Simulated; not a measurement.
# SrInSn (built on the sites of a database entry of SrAlGe): following an unstable mode, part 2 of 3

Wanted: the energy along a soft mode of SrInSn (built on the sites of a database entry of SrAlGe) and the structure at the end.

DFT PBE+D3(BJ), scalar-relativistic, plane waves, PAW.

So far, highest frequency on the path or at a solved wavevector (cm⁻¹): step 2 (phonons on a q mesh) 187. Also lowest frequency on the path (cm⁻¹): step 2 -67.3.

The structure was built from a prototype and need not be the compound's stable phase.

## (6) Relaxing from the distorted cell

Starting from the lowest point found, all atoms and the cell are let go, so that strain and other modes of the same symmetry can join in.

The input, input.yaml:

```yaml
crystal:
  lattice:
    - [-2.4137466999, -4.1807319208, 0.0]
    - [-4.8274933998, 0.0, 0.0]
    - [0.0, 0.0, -9.3003971675]
  atoms:
    - { symbol: Sr, position: [0.0, 0.0, 0.5] }
    - { symbol: Sr, position: [0.0, 0.0, 0.0] }
    - { symbol: In, position: [0.6666666667, 0.6666666667, 0.2016149696] }
    - { symbol: In, position: [0.6666666667, 0.6666666667, 0.7983850304] }
    - { symbol: Sn, position: [0.3333333333, 0.3333333333, 0.2836158329] }
    - { symbol: Sn, position: [0.3333333333, 0.3333333333, 0.7163841671] }
kpoints:
  mp_grid: { grid: [9, 9, 4] }
hamiltonian:
  xc: pbe
  dispersion: d3bj
scf:
  occupations: { method: methfessel_paxton, width: 0.15 }
output:
  forces: true
  stress: true
  eigenvalues: true
  write_density: true
  write_potential: true
  elf: true
  volumetric_format: npy
relax:
  adjacent_minimum: "off"
  f_tol: 0.002
  max_steps: 120
  cell: { stress_tol: 0.03 }
```

The run is started by

```bash
> dft run input.yaml --threads 8 --pin off --max-ram 14336MiB --backend cpu --events-out ev --progress --plain --runs-dir out
```

Numbers of over 12 decimals in the logs are rounded to 6 here.

What it wrote:

```text
[...]
Crystal: 6 atoms, lattice volume = 187.705 Å³
Basis set: ecut = 420 eV, 3619 PW (Γ), exchange–correlation on 72×72×128 points (8 copies of the dense FFT grid, shifted against one another)
Bands: 45, of which v1, the nominal top of the filled ones, is band 37 counted from 1 (36 counted from 0)
Symmetry: 12 space group operations
[...]
k-points: 36 of 324 (time reversal used)
[...]
SCF iter   1: F=—  HF=-30337.280504 eV  |F-HF|=—  |Δ(HF+E_count)|=         —  Δρ=2.51e-3  dr2=5.05e-2  ethr=1.77e-3  ⟨swp⟩=10.9  Hψ=8661  notcnv=0
[...]
SCF iter   8: F=-30337.270406 eV  HF=-30337.270406 eV  |F-HF|=1.92e-8  |Δ(HF+E_count)|=   4.44e-8  S|Δr|=    0.00e0  Δρ=2.83e-6  dr2=3.65e-8  ethr=1.35e-10  ⟨swp⟩=17.6  Hψ=13295  notcnv=0
SCF 1 converged in 8 iterations: F = -30337.270406 eV  dr2 = 3.65e-8
[...]
relax step   1: F+E_penalty+E_count = -30337.27040628 eV  Δ(F+E_penalty+E_count) = +0.000e0 eV  max|allowed force component| = 2.460e-1 eV/Å  Δτ_max = 0.0000 Å  P = -0.148 GPa  Ω = 187.705 Å³  (8 SCF iters, dr2 threshold 1.00e-7 eV, accepted)
Crystal: 6 atoms, lattice volume = 186.508 Å³
Basis set: ecut = 420 eV, 3589 PW (Γ), exchange–correlation on 72×72×128 points (8 copies of the dense FFT grid, shifted against one another)
[...]
iter 1 solved again at ethr=1.53e-5 eV; its pass at ethr=3.10e-3 eV (dr2=1.13e-2 eV) is discarded
[...]
SCF iter   6: F=-30337.311020 eV  HF=-30337.311020 eV  |F-HF|=1.02e-7  |Δ(HF+E_count)|=   1.26e-6  S|Δr|=    0.00e0  Δρ=1.22e-5  dr2=5.91e-7  ethr=8.11e-10  ⟨swp⟩=15.6  Hψ=14431  notcnv=0
SCF 2 converged in 6 iterations: F = -30337.311020 eV  dr2 = 5.91e-7
relax step   2: F+E_penalty+E_count = -30337.31101989 eV  Δ(F+E_penalty+E_count) = -4.061e-2 eV  max|allowed force component| = 5.996e-2 eV/Å  Δτ_max = 0.0966 Å  P = +0.277 GPa  Ω = 186.508 Å³  energy of the carried Pulay correction = +1.559e-4 eV  (6 SCF iters, dr2 threshold 6.00e-7 eV, accepted)
Crystal: 6 atoms, lattice volume = 188.111 Å³
Basis set: ecut = 420 eV, 3613 PW (Γ), exchange–correlation on 72×72×128 points (8 copies of the dense FFT grid, shifted against one another)
[...]
SCF iter   6: F=-30337.314040 eV  HF=-30337.314040 eV  |F-HF|=1.21e-8  |Δ(HF+E_count)|=   1.26e-7  S|Δr|=    0.00e0  Δρ=5.22e-6  dr2=9.59e-8  ethr=3.87e-10  ⟨swp⟩=14.4  Hψ=13385  notcnv=0
SCF 3 converged in 6 iterations: F = -30337.314040 eV  dr2 = 9.59e-8
relax step   3: F+E_penalty+E_count = -30337.31403980 eV  Δ(F+E_penalty+E_count) = -3.020e-3 eV  max|allowed force component| = 9.549e-3 eV/Å  Δτ_max = 0.0305 Å  P = -0.010 GPa  Ω = 188.111 Å³  energy of the carried Pulay correction = -5.256e-5 eV  (6 SCF iters, dr2 threshold 2.87e-7 eV, accepted)
[...]
relax step   4: F+E_penalty+E_count = -30337.31407981 eV  Δ(F+E_penalty+E_count) = -4.001e-5 eV  max|allowed force component| = 1.408e-3 eV/Å  Δτ_max = 0.0030 Å  P = -0.004 GPa  Ω = 188.080 Å³  energy of the carried Pulay correction = -4.857e-5 eV  (5 SCF iters, dr2 threshold 5.70e-9 eV, accepted)
Basis set: ecut = 420 eV, 3613 PW (Γ), exchange–correlation on 64×64×128 points (8 copies of the dense FFT grid, shifted against one another)
[...]
SCF iter   1: F=—  HF=-30337.313971 eV  |F-HF|=—  |Δ(HF+E_count)|=         —  Δρ=1.99e-5  dr2=1.15e-7  ethr=3.81e-7  ⟨swp⟩=4.0  Hψ=13497  notcnv=0
eigensolver tolerance schedule: the retry pair's looser diagonalisation over-reported the residual by 2455.36 of it (diagonalisation noise at 0.43 of the residual, at the tolerance the schedule requests for it); recorded, not acted on — ethr = c·dr2/N_el stays at c = 1.0e-1
[...]
SCF iter   2: F=—  HF=-30337.314123 eV  |F-HF|=—  |Δ(HF+E_count)|=   1.52e-4  S|Δr|=    0.00e0  Δρ=1.06e-5  dr2=3.30e-8  ethr=1.55e-10  ⟨swp⟩=3.4  Hψ=4132  notcnv=0
[...]
SCF iter   6: F=-30337.314123 eV  HF=-30337.314123 eV  |F-HF|=3.64e-12  |Δ(HF+E_count)|=  3.64e-12  S|Δr|=    0.00e0  Δρ=6.19e-8  dr2=1.04e-11  ethr=1.00e-12  ⟨swp⟩=9.8  Hψ=8813  notcnv=0
SCF 5 converged in 6 iterations: F = -30337.314123 eV  dr2 = 1.04e-11
relax step   5: F+E_penalty+E_count = -30337.31412344 eV  Δ(F+E_penalty+E_count) = -4.364e-5 eV  max|allowed force component| = 1.436e-3 eV/Å  Δτ_max = 0.0000 Å  P = -0.004 GPa  Ω = 188.080 Å³  stress off target by 7.01e-3 GPa  SCF on the basis re-selected at this cell (its energy is not comparable with the rows above)  (6 SCF iters)
basis re-selected at this cell: Δ(F+E_penalty+E_count) = -4.364e-5 eV, ΔP = -0.001 GPa vs the last step (what re-selecting the basis moved, of the pressure what is left beyond the Pulay correction that the steps carried, after the strain that the cell walked since its last selection, with what the two solves' SCF thresholds leave and, on support functions, any second-order correction that the steps lacked; it is no measure of the basis error at this ecutwfc). The dense FFT grid was sized anew with the basis: this SCF ran on 32×32×64 points, the steps before it on 36×36×64, so part of this shift can come from that change (see relax.cell in the input reference). [rest of the remark cut]
SCF converged after 6 iterations
[...]
Free energy (F): -30337.314123 eV
[...]
Internal energy: -30337.308493 eV  (E = F + TS)
E sigma→0 (E₀):  -30337.312716 eV
Entropy (-TS):   -0.005631 eV (-0.938 meV/atom)
Fermi energy:    9.109524 eV
[...]
--- Forces (eV/Å), atoms counted from 1 ---
  atom   1  Sr     0.00000000    -0.00000000    -0.00000000
  atom   2  Sr     0.00000000     0.00000000     0.00000000
  atom   3  In    -0.00000000     0.00000000     0.00143620
  atom   4  In     0.00000000     0.00000000    -0.00143620
  atom   5  Sn     0.00000000     0.00000000    -0.00104883
  atom   6  Sn     0.00000000     0.00000000     0.00104883
  max |Σ_I F_I| component: 6.48e-17 eV/Å
--- Stress (GPa, compression-positive) ---
       -0.002697      -0.000000       0.000000
       -0.000000      -0.002697       0.000000
        0.000000       0.000000      -0.007008
  P = ⅓ Tr σ = -0.0041 GPa (-0.041 kbar)
--- Band table (eV; the first three rows and the last of 36) ---
  k-point 0: bands = [... 33 lower, 8.0168, 8.3353, 8.8670, 8.8670, 9.0298, 9.8824, 10.2091, 10.2091, ... 4 higher]
  k-point 1: bands = [... 33 lower, 8.1029, 8.6878, 8.6878, 8.7776, 9.2271, 9.9625, 10.2539, 10.2539, ... 4 higher]
  k-point 2: bands = [... 33 lower, 8.2955, 8.4150, 8.4150, 8.9773, 9.2337, 10.3969, 10.3969, 10.5678, ... 4 higher]
  k-point 35: bands = [... 33 lower, 5.9097, 7.3254, 7.5229, 8.1467, 9.0667, 11.4770, 11.6070, 11.8572, ... 4 higher]
--- Relaxed structure (4 steps of the walk, 4 accepted, 1 SCFs on fresh bases) ---
  F+E_penalty+E_count = -30337.31412344 eV   max|allowed force component| = 1.436e-3 eV/Å   (the final SCF, on the basis selected at the relaxed cell)
  cell:  # Å, volume = 188.0801 Å³
    - [-2.391373, -4.141980, 0.0]
    - [-4.782747, 0.0, 0.0]
    - [0.0, 0.0, -9.494181]
  atoms:
    - { symbol: Sr, position: [0, 0, 0.5] }
    - { symbol: Sr, position: [0, 0, 2.486952538670433e-19] }
    - { symbol: In, position: [0.666667, 0.666667, 0.188126] }
    - { symbol: In, position: [0.666667, 0.666667, 0.811874] }
    - { symbol: Sn, position: [0.333333, 0.333333, 0.283137] }
    - { symbol: Sn, position: [0.333333, 0.333333, 0.716863] }
```

Run time: 22 s. Hardware: 8 threads of Arm Neoverse V2, shared host; peak memory 0.83 GiB; 2.8 min of CPU time.

Relaxation path:

```csv
step,energy less that of the first step (eV),largest force component (eV/Å),pressure (GPa),volume (Å³)
1,0.0000,0.2460,-0.15,187.70
2,-0.0406,0.0600,0.28,186.51
3,-0.0436,0.0095,-0.01,188.11
4,-0.0437,0.0014,0.00,188.08
5*,-0.0437,0.0014,0.00,188.08
```

Relaxation steps marked * repeat the geometry before them on a plane-wave basis chosen anew for their cell, so energy and pressure can jump there.

Forces are held to the 12 operations that the run works with; a distortion that breaks them can't arise in this run.

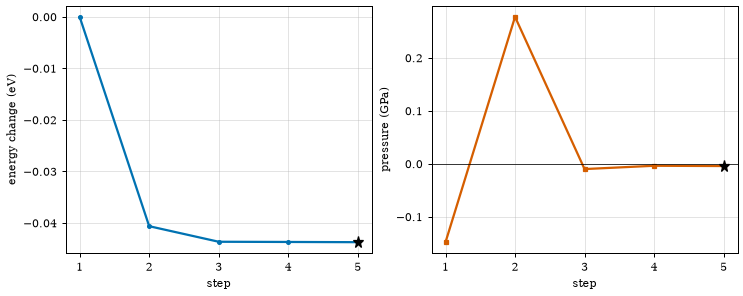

Energy and pressure along the relaxation. Stars mark steps on a basis chosen anew.

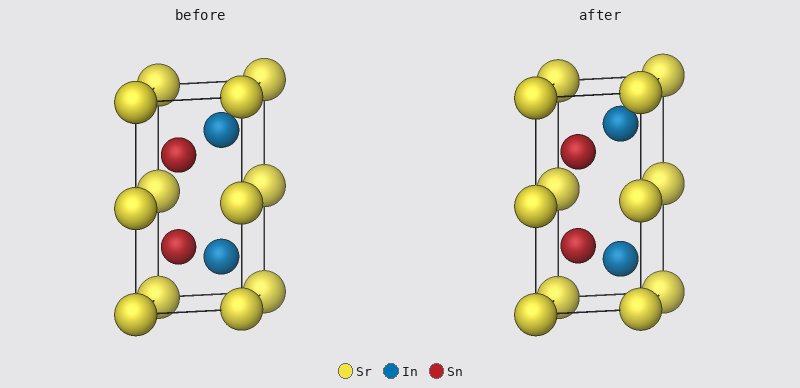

Before and after, at one scale.

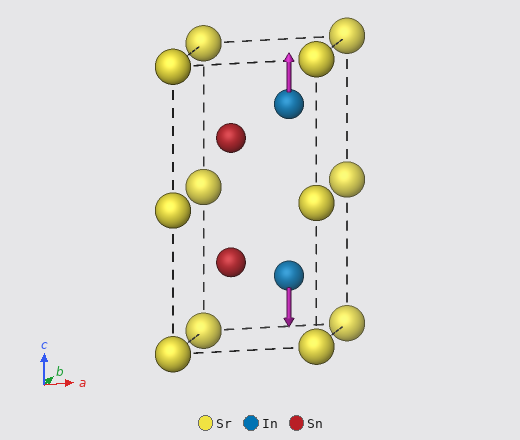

Displacements in the relaxation, exaggerated, measured against the changing cell; the longest in the cell stands for 0.13 Å. Some periodic images of atoms are drawn too.

| conventional cell, symmetrised | before | after | change |
| --- | --- | --- | --- |
| a (Å) | 4.827 | 4.783 | -0.9 % |
| b (Å) | 4.827 | 4.783 | -0.9 % |
| c (Å) | 9.300 | 9.494 | +2.1 % |
| volume (Å³/atom) | 31.28 | 31.35 | +0.2 % |

The atoms that moved most (Å, as changes of fractional coordinates times the final cell):

```csv
atom,dx,dy,dz,length
In4,0.000,0.000,-0.128,0.128
In3,0.000,0.000,0.128,0.128
```

Numbers from this step:

| Quantity | Value |
| --- | --- |
| pressure | -0.004134 GPa |
| volume per atom | 31.35 Å³ |

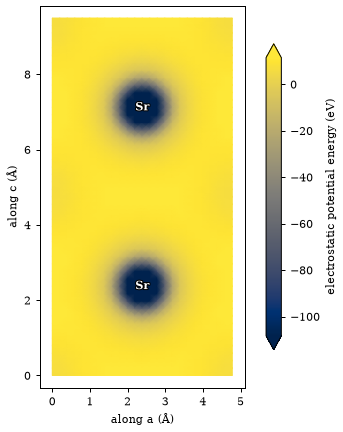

Electrostatic potential energy in the ac plane at fractional y = 0.000, with atoms of Sr within 0.2 Å of it. With pseudopotentials it is smooth inside the atoms' cores, unlike the true potential. The map starts off the cell's origin, so that atoms lie inside it.

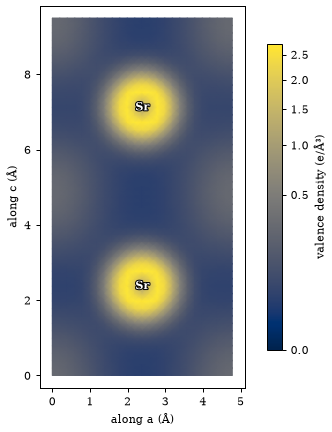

Valence density in the ac plane at fractional y = 0.000, with atoms of Sr within 0.2 Å of it. It is the smooth field of the valence electrons, not physical close to the nuclei. The map starts off the cell's origin, so that atoms lie inside it. The colour scale is stretched toward low values.

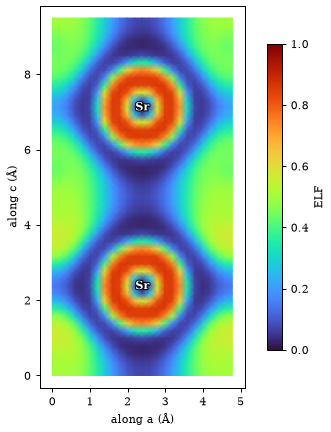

ELF in the ac plane at fractional y = 0.000, with atoms of Sr within 0.2 Å of it. It is the smooth field of the valence electrons, not physical close to the nuclei. The map starts off the cell's origin, so that atoms lie inside it.

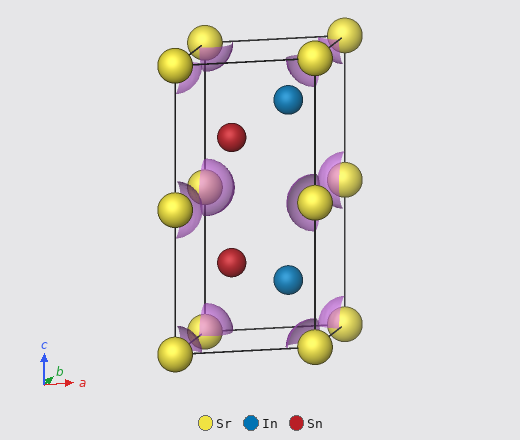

Surface of ELF = 0.79.

The distorted start has space group P-6m2; the relaxation ends in P-6m2.

## (7) The new phase in its own primitive cell

The relaxed structure is symmetrised, reduced to its primitive cell and relaxed tightly, as its phonons need.

The input, input.yaml:

```yaml
crystal:
  lattice:
    - [4.7827466442, 0.0, 0.0]
    - [-2.3913733221, 4.1419800938, 0.0]
    - [0.0, 0.0, 9.4941806505]
  atoms:
    - { symbol: Sr, position: [0.0, 0.0, 0.5] }
    - { symbol: Sr, position: [0.0, 0.0, 0.0] }
    - { symbol: In, position: [0.3333333333, 0.6666666667, 0.8118741145] }
    - { symbol: In, position: [0.3333333333, 0.6666666667, 0.1881258855] }
    - { symbol: Sn, position: [0.6666666667, 0.3333333333, 0.7168633293] }
    - { symbol: Sn, position: [0.6666666667, 0.3333333333, 0.2831366707] }
kpoints:
  mp_grid: { grid: [9, 9, 4] }
hamiltonian:
  xc: pbe
  dispersion: d3bj
scf:
  occupations: { method: methfessel_paxton, width: 0.15 }
output:
  forces: true
  stress: true
  eigenvalues: true
relax:
  adjacent_minimum: "off"
  f_tol: 0.001
  max_steps: 60
  cell: { stress_tol: 0.01 }
```

What it wrote:

```text
[...]
Crystal: 6 atoms, lattice volume = 188.080 Å³
Basis set: ecut = 420 eV, 3613 PW (Γ), exchange–correlation on 64×64×128 points (8 copies of the dense FFT grid, shifted against one another)
Bands: 45, of which v1, the nominal top of the filled ones, is band 37 counted from 1 (36 counted from 0)
Symmetry: 12 space group operations
[...]
cell:  # Å, volume = 188.0527 Å³
    - [4.782621, 0, 0]
    - [-2.391310, 4.141871, 0]
    - [0, 0, 9.493295]
  atoms:
    - { symbol: Sr, position: [0, 0, 0.5] }
    - { symbol: Sr, position: [0, 0, 0] }
    - { symbol: In, position: [0.333333, 0.666667, 0.811914] }
    - { symbol: In, position: [0.333333, 0.666667, 0.188086] }
    - { symbol: Sn, position: [0.666667, 0.333333, 0.716837] }
    - { symbol: Sn, position: [0.666667, 0.333333, 0.283163] }
[key lines of the parts left out:]
SCF converged after 5 iterations
Free energy (F): -30337.314127 eV
Fermi energy:    9.111100 eV
P = ⅓ Tr σ = 0.0007 GPa (0.007 kbar)
```

Wall time 12 s (8 threads); peak memory 0.8 GiB.

Little changed from the start: no atom moved by 0.005 Å and no cell edge by 0.1 %.

This step gave:

- pressure: 7.12e-4 GPa
- volume per atom: 31.34 Å³

The largest force component left is 0.34 meV/Å and the pressure is 0.001 GPa, within the tolerances set. The cell now holds 31.34 Å³/atom.

(Part 2 of 3 ends here.)

[Logs are printed without paths, hosts, clocks, repeated set-up lines and the standing remarks that a program may print on its own settings, such as how far it seeks lower states.]

[Hosts, paths, dates, database ids (printed as entryN), source tags and the programs' standing remarks are cut or masked in the printed files.]
